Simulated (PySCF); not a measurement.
# C5H12O2Si2 (SMILES O=CC1(OC[SiH3])C[SiH2]C1): what the fields show

Input

```
{"job": {"kind": "nmr", "xc": "PBE0", "basis": "pcSseg-1"}, "charge": 0, "multiplicity": 1}
O     -2.136592    -1.828104     0.069629
C     -1.055449    -1.437006     0.419498
C     -0.564304    -0.034792     0.216555
O      0.825553     0.080902     0.407539
C      1.619532    -0.551333    -0.583235
Si     3.407215    -0.348813     0.040088
C     -1.150573     0.568816    -1.080761
Si    -2.636341     1.244001    -0.092933
C     -1.350204     0.807235     1.254650
H     -0.361403    -2.082509     0.992836
H      1.332680    -1.605074    -0.692707
H      1.459699    -0.077723    -1.559776
H      3.538862    -1.064259     1.307938
H      3.666609     1.076921     0.223523
H      4.308846    -0.915246    -0.967386
H     -1.309937    -0.161897    -1.869734
H     -0.492662     1.350593    -1.456337
H     -2.904099     2.675218    -0.238309
H     -3.840113     0.427461    -0.103243
H     -0.724225     1.639614     1.568144
H     -1.642014     0.252940     2.143550
```

Launched as:

```sh
OMP_NUM_THREADS=1 python probes_run.py task.json out
```

Geometry: GFN2-xTB.

The calculation used PBE0/pcSseg-1, SCF density, gas phase, non-relativistic (PySCF).

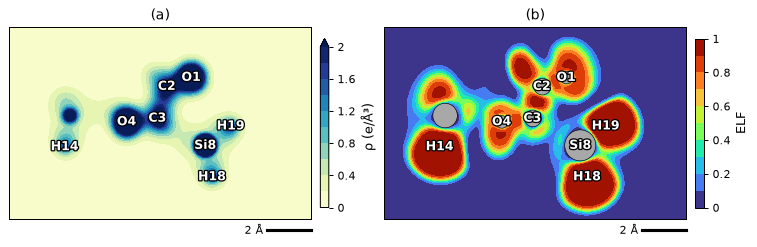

Figure 1. (a) electron density; (b) electron localisation function on the plane of atoms H18, Si8 and H19. Grey discs cover the atomic cores in the ELF map.

Read the bonding off the picture.

Atoms in the plane: O, C, Si and H.
C–O (1.20 Å): the density is about 3.3 e/Å³ at the midpoint; the ELF peaks at about 0.85 between the atoms (a short, multiple covalent bond).
C–C (1.50 Å): ρ is about 1.8 e/Å³ halfway; the ELF peaks at about 0.95 between the atoms (a shared electron pair).
Si–H (1.45 Å): ρ at the midpoint is about 0.83 e/Å³; the ELF climbs to about 1 towards the hydrogen, as it does in any bond to H.
The ELF also peaks beside O4 and O1, away from the bonds: lone-pair regions.

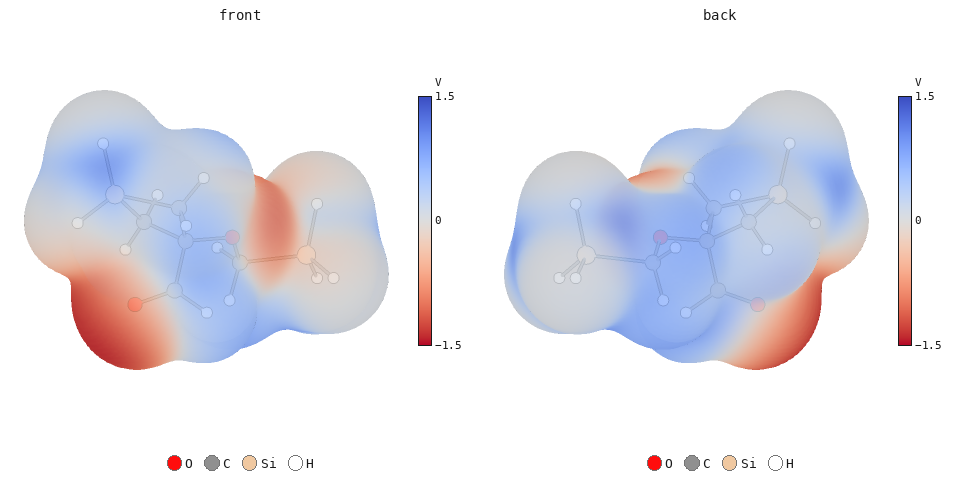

Figure 2. The electrostatic potential painted on the density surface at 0.001 e/bohr³, seen from the front and from behind; the colour scale runs from red (negative) to blue (positive).

Describe the electrostatic potential map.

The most negative region (about −1.4 V) lies over O1, the most positive (about +0.8 V) over the C, H and Si atoms. O1 is a likely acceptor of a hydrogen bond.

How polar is the molecule by this calculation?

Its dipole moment is 1.55 D.

Run time: the PBE0/pcSseg-1 NMR shielding run behind this (21 atoms in its input) needed 1.9 min of wall time on one thread of Arm Neoverse N1, with a peak memory of 1 GiB. The host was shared with other jobs.
